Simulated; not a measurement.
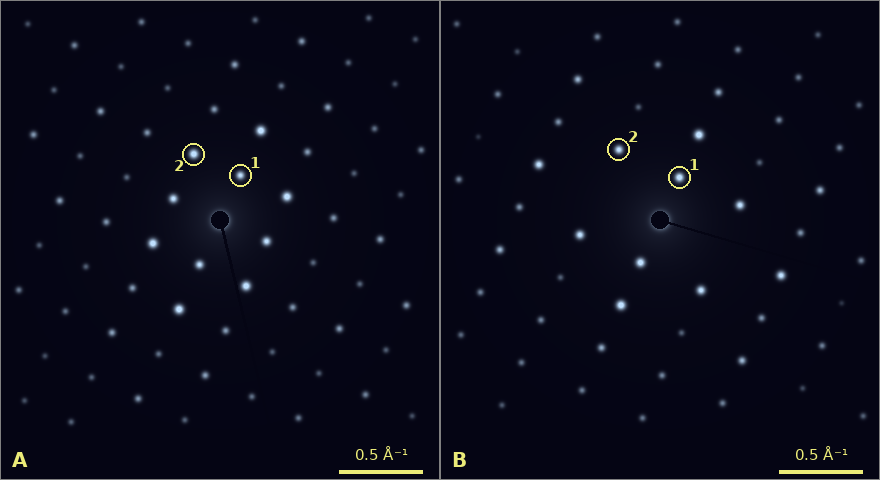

Kinematic electron diffraction patterns (300 kV, B = 0.5 Å², same scale) along [1-10] of the run's own cell, for the start and the end of one relaxation of TaO4F with DFT, PAW plane waves, r2scan. k mesh 5×5×5. The start is a generated model structure, and the relaxation ends in the nearest stationary point of its symmetry, not necessarily the ground state. Spot 1 is 0 0 -1 and spot 2 is 1 1 -2 in both.

Start structure:

```
Ta F O
1.0
    -2.37181    2.37181    3.21405
     2.37181   -2.37181    3.21405
     2.37181    2.37181   -3.21405
Ta F O
1 1 4
Direct
  0.00000 0.00000 0.00000
  0.25000 0.75000 0.50000
  0.38900 0.35000 0.50300
  0.65000 0.15300 0.03900
  0.84700 0.88600 0.49700
  0.11400 0.61100 0.96100
```

Q: Which pattern belongs to the start structure, and which to the relaxed one?

A: A is the start: its cell gives d(1) = 3.354 Å, d(2) = 2.321 Å and an angle of 46.2°. B is the relaxed structure, with d(1) = 3.519 Å (+4.9 %), d(2) = 2.024 Å (-12.8 %) and 54.9°.

Q: Name reflections whose intensity changes strongly on relaxation.

A: 1 1 -1 fades out of sight; 2 2 -2 goes from 3.1 to 64 % of the strongest spot; 2 2 0 goes from 2.4 to 25 % of the strongest spot; 1 1 1 goes from 14 to 2.6 % of the strongest spot.

Q: What did the relaxation do to the structure and the energy?

A: The volume changed by -15.3 % to 10.21 Å³ an atom; with the mean shift removed, the atoms moved by up to 0.82 Å relative to the cell; the space group stayed I-4 (No. 82); the free energy fell by 270 meV an atom. Relaxed cell: a = 4.301 Å, b = 4.301 Å, c = 4.301 Å, α = 109.32°, β = 109.32°, γ = 109.77°.

Run time: the run behind this (6 atoms in its input) took 2.4 min on 2 threads of Arm Neoverse V1, with a peak memory of 0.54 GiB. Launch command: `dft run input.yaml --threads 2 --pin off --max-ram 2560MiB --backend cpu --events-out ev --progress --plain --runs-dir out`. The host was shared, and the program was a development build.
